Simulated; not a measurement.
**FH3SSi2: reading failed and doubtful runs**

Aim: try 3 inputs for FH3SSi2 as typed, read how each ends, and find what has to change.

Method: the settings change from run to run; program: unnamed code, Gaussian basis.

### Step 1. The relaxed structure

The geometry comes from an earlier relaxation with PBE0-D4 in a triple-zeta def2 set; it is a stationary point, not always the lowest conformer.

SMILES `F[SiH]1[SiH2]S1`, 7 atoms, charge 0, spin multiplicity 1.

Atoms are counted from 1 here; the program's logs count them from 0.

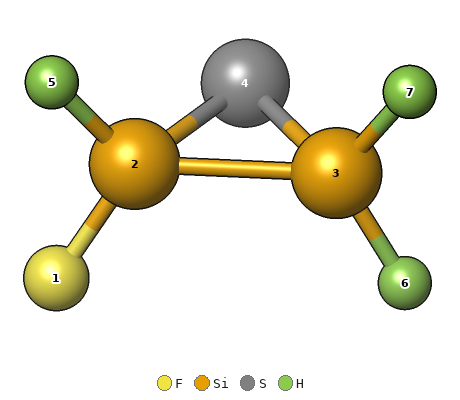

The geometry (fluorine yellow, silicon amber, sulfur grey, hydrogen green); atoms are numbered from 1 in the order of the file.

### Step 2. Try 1

The input, in.yaml:

```yaml
crystal:
  periodic: [false, false, false]
  atoms:
    - {symbol: F, position_ang: [-2.332711, 0.179166, 0.155236]}
    - {symbol: Si, position_ang: [-0.943198, 0.247776, -0.408567]}
    - {symbol: Si, position_ang: [1.002104, -0.128945, 0.634563]}
    - {symbol: S, position_ang: [0.050773, -1.785258, -0.625298]}
    - {symbol: H, position_ang: [-1.200733, 1.110421, -1.609285]}
    - {symbol: H, position_ang: [0.963576, -0.400020, 2.042501]}
    - {symbol: H, position_ang: [2.471184, 0.537302, -0.178884]}
basis:
  gaussian: {orbitals: 6-31G, fitting: {mean_field: def2-universal-jkfit}}
magnetization: {spin_polarized: true, initial_magnetization: 1}
hamiltonian: {xc: {name: r2SCAN50}, dispersion: d3bj}
```

Launch:

```console
> dft run in.yaml --threads 2 --pin off --events-out ev --progress --plain --max-ram 4352MiB
```

Standard output:

```text
Error: a molecule whose nuclei and cores have a total charge of 56 cannot have a net charge of 0 together with 1 unpaired electrons
```

It took 0.05 s on 2 threads of Arm Neoverse V2, shared host.

**Diagnosis.** The program refused the input. The number of unpaired electrons doesn't fit the electron count. Its coordinates are also moved off the relaxed structure. Cure: make charge and initial_magnetization agree: an even electron count takes an even number of unpaired electrons.

### Step 3. Try 2

The input, in.yaml:

```yaml
crystal:
  periodic: [true, true, true]
  atoms:
    - {symbol: F, position_ang: [-2.321868, 0.289562, 0.255807]}
    - {symbol: Si, position_ang: [-0.916891, 0.319915, -0.498824]}
    - {symbol: Si, position_ang: [1.000836, -0.112529, 0.567285]}
    - {symbol: S, position_ang: [0.051808, -1.545576, -0.764186]}
    - {symbol: H, position_ang: [-1.104910, 1.141498, -1.710147]}
    - {symbol: H, position_ang: [1.023429, -0.526350, 1.989458]}
    - {symbol: H, position_ang: [2.328796, 0.365479, 0.114808]}
basis:
  gaussian: {orbitals: x2c-TZVPPall}
hamiltonian: {xc: {name: revPBE0}, dispersion: d3bjatm, pseudopotentials: {relativity: scalar}}
accuracy: high
```

The command is unchanged.

Standard output:

```text
Error: YAML parse error: error: line 2 column 3: crystal: missing field `lattice` (a structure is typed as `lattice` and `atoms`, a molecule's as `atoms` in Å alone, or read from a run's directory, `checkpoint`)
 --> <input>:2:3
  |
1 | crystal:
2 |   periodic: [true, true, true]
  |   ^ crystal: missing field `lattice` (a structure is typed as `lattice` and `atoms`, a molecule's as `atoms` in Å alone, or read from a run's directory, `checkpoint`)
3 |   atoms:
4 |     - {symbol: F, position_ang: [-2.321868, 0.289562, 0.255807]}
  |
```

Wall time 0.05 s (2 threads of Arm Neoverse V2, shared host).

What is wrong: Refused before any calculation. The molecule is marked periodic without a cell. Cure: set periodic to false, or give a lattice.

### Step 4. Try 3

The input, in.yaml:

```yaml
crystal:
  periodic: [false, false, false]
  atoms:
    - {symbol: F, position_ang: [-2.321868, 0.289562, 0.255807]}
    - {symbol: h, position_ang: [-0.916891, 0.319915, -0.498824]}
    - {symbol: Si, position_ang: [1.000836, -0.112529, 0.567285]}
    - {symbol: S, position_ang: [0.051808, -1.545576, -0.764186]}
    - {symbol: H, position_ang: [-1.104910, 1.141498, -1.710147]}
    - {symbol: H, position_ang: [1.023429, -0.526350, 1.989458]}
    - {symbol: H, position_ang: [2.328796, 0.365479, 0.114808]}
basis:
  gaussian: {orbitals: pcseg-2}
hamiltonian: {xc: {name: r2SCAN}}
output: {forces: true}
```

The command is unchanged.

Standard output:

```text
Error: YAML parse error: error: line 5 column 16: `h` is not an element symbol (H … Og, case-exact)
 --> <input>:5:16
  |
3 |   atoms:
4 |     - {symbol: F, position_ang: [-2.321868, 0.289562, 0.255807]}
5 |     - {symbol: h, position_ang: [-0.916891, 0.319915, -0.498824]}
  |                ^ `h` is not an element symbol (H … Og, case-exact)
6 |     - {symbol: Si, position_ang: [1.000836, -0.112529, 0.567285]}
7 |     - {symbol: S, position_ang: [0.051808, -1.545576, -0.764186]}
  |
```

It took 0.05 s on 2 threads of Arm Neoverse V2, shared host.

**Diagnosis.** The program refused the input. An element symbol is wrong. Cure: correct the symbol.

### Step 5. How the tries ended

```tsv
try	level	ended	cause	time
1	r2SCAN50/6-31G	refused	the number of unpaired electrons doesn't fit the electron count	0.05 s
2	revPBE0/x2c-TZVPPall	refused	the molecule is marked periodic without a cell	0.05 s
3	r2SCAN/pcseg-2	refused	an element symbol is wrong	0.05 s
```

In words: 3 refused. A refusal costs next to no computing time.
